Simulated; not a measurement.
CH3NSSi: several calculations on one system

Part 1: Relaxation

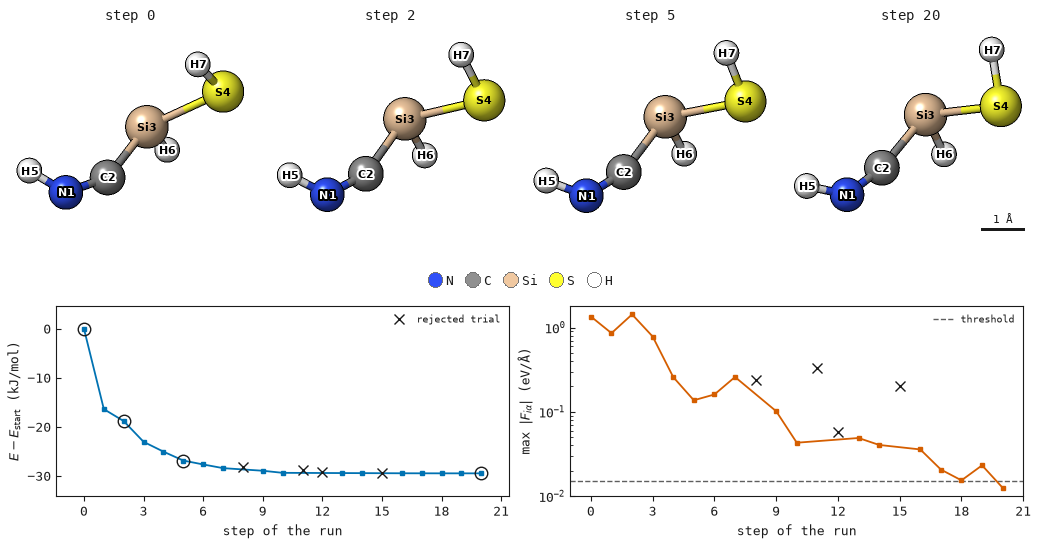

Frames of a relaxation of CH$_{3}$NSSi, marked on the history of the run. A ball-and-stick model, seen from a free direction.

The run was meant to prepare an end point of a later path (torsion) calculation, from a guessed geometry; whether the relaxed structure still is that end point isn't judged here.

Level of theory: RKS revPBE/def2-SVP. Settings: no spin polarisation; force threshold 0.015 eV/Å; at most 40 steps.

### What happens along the run?

H7 moves most after the best rigid fit: 0.59 Å. Largest moves by element: H 0.59 Å, S 0.53 Å, Si 0.29 Å, C 0.28 Å, N 0.11 Å. Near-neighbour distances that change, for instance: Si3–H6 1.449 → 1.520 Å, C2–Si3 1.806 → 1.861 Å, Si3–S4 2.153 → 2.204 Å, S4–H7 1.326 → 1.363 Å. Among the angles between lasting bonds that change: C2–Si3–H6 114.0° → 96.9°, N1–C2–Si3 152.6° → 168.9°, C2–Si3–S4 116.4° → 101.4°. Among other motions, groups turn about Si3–S4 by about 40°. After 16 accepted moves (20 points after the start) the energy has fallen by 29.4 kJ/mol. Largest force component: 1.4 eV/Å at the start, 0.013 eV/Å at the end. The line search rejected the trial steps at points 8, 11, 12, 15 of the run, counted from 0. The run took 32 s on 1 thread of Intel(R) Xeon(R) Platinum 8375C CPU @ 2.90GHz (Ice Lake) (shared host), peak memory 0.15 GiB. From step 0 to 2: S4 moves most (0.28 Å), energy −18.8 kJ/mol. From step 2 to 5: H7 moves most (0.19 Å), energy −8.04 kJ/mol. From step 5 to 20: S4 moves most (0.25 Å), energy −2.61 kJ/mol.

```json
{"step": "0", "E − E(0), kJ/mol": "0.00", "largest force component, eV/Å": "1.3509", "note": ""}
{"step": "1", "E − E(0), kJ/mol": "-16.36", "largest force component, eV/Å": "0.8582", "note": ""}
{"step": "2", "E − E(0), kJ/mol": "-18.80", "largest force component, eV/Å": "1.4315", "note": ""}
{"step": "3", "E − E(0), kJ/mol": "-23.02", "largest force component, eV/Å": "0.7828", "note": ""}
{"step": "4", "E − E(0), kJ/mol": "-25.02", "largest force component, eV/Å": "0.2584", "note": ""}
{"step": "5", "E − E(0), kJ/mol": "-26.84", "largest force component, eV/Å": "0.1373", "note": ""}
{"step": "6", "E − E(0), kJ/mol": "-27.63", "largest force component, eV/Å": "0.1609", "note": ""}
{"step": "7", "E − E(0), kJ/mol": "-28.39", "largest force component, eV/Å": "0.2593", "note": ""}
{"step": "8", "E − E(0), kJ/mol": "-28.25", "largest force component, eV/Å": "0.2382", "note": "rejected"}
{"step": "9", "E − E(0), kJ/mol": "-28.92", "largest force component, eV/Å": "0.1018", "note": ""}
{"step": "10", "E − E(0), kJ/mol": "-29.34", "largest force component, eV/Å": "0.0431", "note": ""}
{"step": "11", "E − E(0), kJ/mol": "-28.85", "largest force component, eV/Å": "0.3346", "note": "rejected"}
{"step": "12", "E − E(0), kJ/mol": "-29.25", "largest force component, eV/Å": "0.0578", "note": "rejected"}
{"step": "13", "E − E(0), kJ/mol": "-29.39", "largest force component, eV/Å": "0.0490", "note": ""}
{"step": "14", "E − E(0), kJ/mol": "-29.40", "largest force component, eV/Å": "0.0405", "note": ""}
{"step": "15", "E − E(0), kJ/mol": "-29.30", "largest force component, eV/Å": "0.2014", "note": "rejected"}
{"step": "16", "E − E(0), kJ/mol": "-29.43", "largest force component, eV/Å": "0.0359", "note": ""}
{"step": "17", "E − E(0), kJ/mol": "-29.44", "largest force component, eV/Å": "0.0207", "note": ""}
{"step": "18", "E − E(0), kJ/mol": "-29.45", "largest force component, eV/Å": "0.0154", "note": ""}
{"step": "19", "E − E(0), kJ/mol": "-29.45", "largest force component, eV/Å": "0.0232", "note": ""}
{"step": "20", "E − E(0), kJ/mol": "-29.45", "largest force component, eV/Å": "0.0126", "note": ""}
```

Part 2: Relaxation

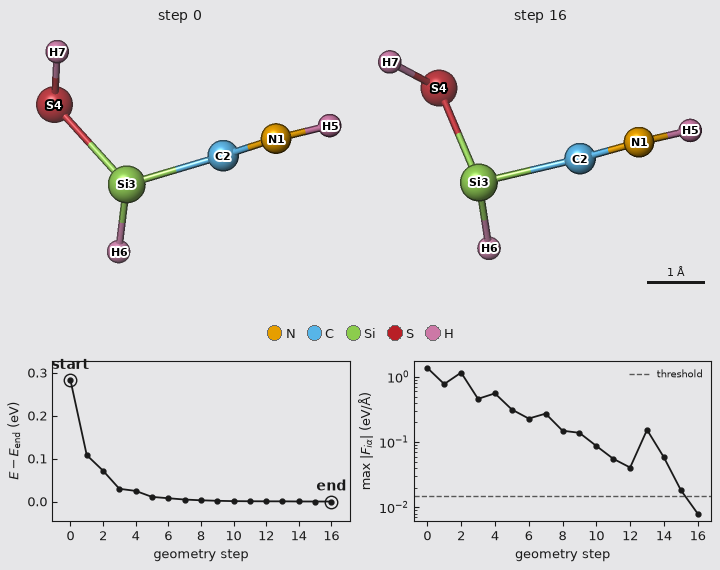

First and last geometry of a relaxation of CH3NSSi, with the history of the run. A ball-and-stick model, seen at a tilt.

The run was meant to prepare an end point of a later path (torsion) calculation, from a guessed geometry; whether the relaxed structure still is that end point isn't judged here.

Level of theory: RKS revPBE/def2-SVP.

Input file:
```yaml
crystal:
  periodic: [false, false, false]
  atoms:
    - { symbol: "N", position_ang: [-0.69584, 0.72072, 1.92194] }
    - { symbol: C, position_ang: [-0.18343, 0.70647, 0.82473] }
    - { symbol: Si, position_ang: [0.16006, 1.43041, -0.7933] }
    - { symbol: S, position_ang: [2.20591, 1.9758, -1.18173] }
    - { symbol: H, position_ang: [-0.68109, 0.01362, 2.64973] }
    - { symbol: H, position_ang: [-0.16834, 0.56413, -1.90681] }
    - { symbol: H, position_ang: [2.30499, 2.91281, -0.24859] }
basis:
  gaussian: { orbitals: def2-SVP }
hamiltonian:
  xc: revpbe
relax:
  f_tol: 0.015
  max_steps: 40
```

Launched with:
```bash
dft run input.yaml --threads 1 --pin off --max-ram 2048MiB --backend cpu --events-out ev --progress --plain --runs-dir out
```

Q: Did the run converge, and what did it change?

A: It converged. After 16 geometry steps the energy has fallen by 0.283 eV. The largest force component goes from 1.4 to 0.008 eV/Å. The largest moves after the best rigid fit, 0.53 Å, are those of S4 and H7. Largest moves by element: S 0.53 Å, H 0.52 Å, Si 0.24 Å, C 0.14 Å, N 0.09 Å. Among the contacts that change: Si3–H6 1.449 → 1.519 Å, Si3–S4 2.153 → 2.204 Å, C2–Si3 1.806 → 1.856 Å, S4–H7 1.326 → 1.363 Å. Among the angles between lasting bonds that change: C2–Si3–H6 114.0° → 97.0°, C2–Si3–S4 116.4° → 101.0°, N1–C2–Si3 152.6° → 158.9°. Among other motions, groups turn about Si3–S4 by about 40°. The run took 27 s on 1 thread of Intel(R) Xeon(R) Platinum 8375C CPU @ 2.90GHz (Ice Lake), with other jobs on the host, peak memory 0.15 GiB.

Part 3: Path

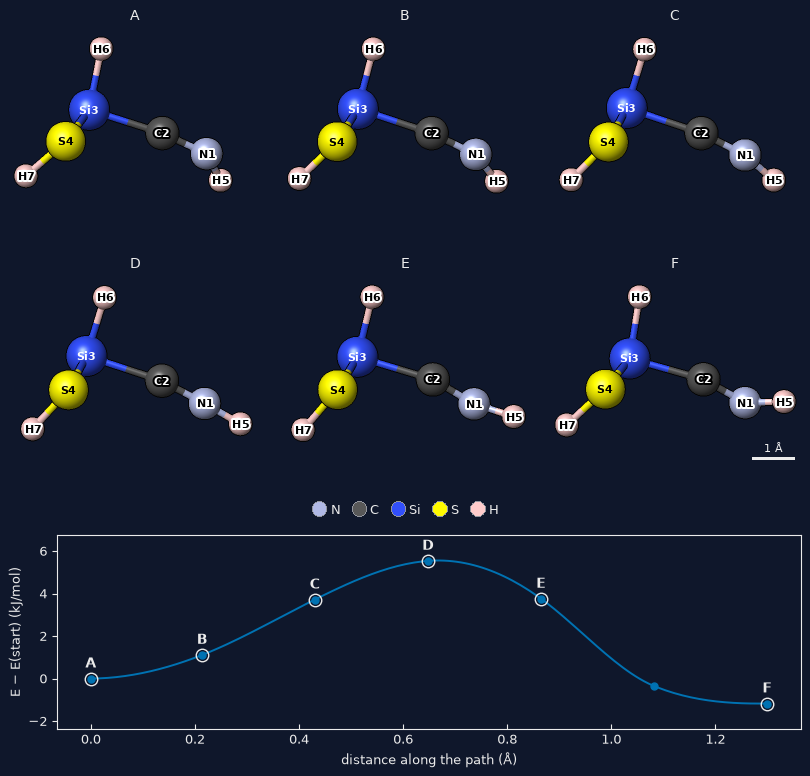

A search for the minimum-energy path of CH3NSSi by the nudged elastic band. Images are numbered from 0 (start) to 6 (end). Frames A to F are images 0, 1, 2, 3, 4, 6. The picture is a ball-and-stick view, seen at a tilt.

Computed with RKS revPBE/def2-SVP.

Input
```yaml
crystal:
  periodic: [false, false, false]
  atoms:
    - { symbol: "N", position_ang: [-0.619496, 0.805552, 1.891965] }
    - { symbol: C, position_ang: [-0.034625, 0.479947, 0.885416] }
    - { symbol: Si, position_ang: [0.906624, -0.335793, -0.497072] }
    - { symbol: S, position_ang: [-0.616154, -0.391745, -2.089355] }
    - { symbol: H, position_ang: [-0.795966, 0.350444, 2.794936] }
    - { symbol: H, position_ang: [1.804367, 0.844716, -0.828754] }
    - { symbol: H, position_ang: [-0.644761, -1.753121, -2.157127] }
basis:
  gaussian: { orbitals: def2-SVP }
hamiltonian:
  xc: revpbe
neb:
  order_check: false
  images: 5
  f_tol: 0.05
  max_iterations: 60
  final_atoms:
    - { symbol: "N", position_ang: [-0.40995385, 0.2528635, 2.09284053] }
    - { symbol: C, position_ang: [0.04343403, 0.2624697, 0.96655539] }
    - { symbol: Si, position_ang: [0.94271242, -0.33377435, -0.5432633] }
    - { symbol: S, position_ang: [-0.69232117, -0.37276169, -2.02035587] }
    - { symbol: H, position_ang: [-0.99148246, 0.96057174, 2.55871238] }
    - { symbol: H, position_ang: [1.71448771, 0.94613112, -0.81549036] }
    - { symbol: H, position_ang: [-0.60688767, -1.71550003, -2.23898977] }
  initial_path:
    images:
      - { positions_ang: [[-0.619496, 0.805552, 1.891965], [-0.034625, 0.479947, 0.885416], [0.906624, -0.335793, -0.497072], [-0.616154, -0.391745, -2.089355], [-0.795966, 0.350444, 2.794936], [1.804367, 0.844716, -0.828754], [-0.644761, -1.753121, -2.157127]] }
      - { positions_ang: [[-0.6851505, 0.65439274, 1.90294033], [-0.1160384, 0.47562011, 0.87221195], [0.87012645, -0.26424554, -0.49121915], [-0.46231477, -0.44796068, -2.17946279], [-0.68930557, 0.43679731, 2.81182183], [1.81660351, 0.83418008, -0.83505548], [-0.73393173, -1.68878403, -2.0812277]] }
      - { positions_ang: [[-0.75080501, 0.50323348, 1.91391565], [-0.19745179, 0.47129323, 0.85900791], [0.8336289, -0.19269808, -0.48536629], [-0.30847553, -0.50417636, -2.26957057], [-0.58264513, 0.52315062, 2.82870765], [1.82884003, 0.82364417, -0.84135695], [-0.82310246, -1.62444706, -2.00532839]] }
      - { positions_ang: [[-0.81645951, 0.35207422, 1.92489098], [-0.27886519, 0.46696634, 0.84580386], [0.79713135, -0.12115061, -0.47951344], [-0.1546363, -0.56039204, -2.35967836], [-0.4759847, 0.60950393, 2.84559348], [1.84107654, 0.81310825, -0.84765843], [-0.91227319, -1.5601101, -1.92942909]] }
      - { positions_ang: [[-0.68095762, 0.31900398, 1.98087416], [-0.17143212, 0.3988008, 0.88605437], [0.84565837, -0.19202519, -0.50076339], [-0.33386459, -0.49784859, -2.24657086], [-0.64781729, 0.72652654, 2.74996645], [1.79888027, 0.8574492, -0.83693574], [-0.81047802, -1.61190674, -2.03261598]] }
      - { positions_ang: [[-0.54545574, 0.28593374, 2.03685734], [-0.06399904, 0.33063525, 0.92630488], [0.89418539, -0.26289977, -0.52201335], [-0.51309288, -0.43530514, -2.13346336], [-0.81964988, 0.84354914, 2.65433941], [1.75668399, 0.90179016, -0.82621305], [-0.70868285, -1.66370339, -2.13580288]] }
      - { positions_ang: [[-0.40995385, 0.2528635, 2.09284053], [0.04343403, 0.2624697, 0.96655539], [0.94271242, -0.33377435, -0.5432633], [-0.69232117, -0.37276169, -2.02035587], [-0.99148246, 0.96057174, 2.55871238], [1.71448771, 0.94613112, -0.81549036], [-0.60688767, -1.71550003, -2.23898977]] }
```

Command:
```bash
dft run input.yaml --threads 1 --pin off --max-ram 2048MiB --backend cpu --events-out ev --progress --plain --runs-dir out
```

Question: Read off the barrier and say what moves.

Answer: The motion is an in-plane inversion: the angle C2–N1–H5 opens from 134° to 178° on the way and closes on the other side (129° at the end). No bond forms or breaks between the ends. Bond angles that change up to the highest image, for instance: C2–N1–H5 134.1° → 178.2°, C2–Si3–S4 101.4° → 94.8°. The highest point, image 3, lies 5.5 kJ/mol above the start and 6.7 kJ/mol above the end; the end is at −1.2 kJ/mol relative to the start. The band converged in 23 iterations. The largest component of the band force went from 9.3 to 0.046 eV/Å. The climbing image converged on the top of the path. Its vibrational analysis gives one imaginary mode (297i cm⁻¹), as a transition state must have.

Cost: 2.6 min on 1 thread of Intel(R) Xeon(R) Platinum 8375C CPU @ 2.90GHz (Ice Lake) (shared host), peak memory 0.12 GiB.
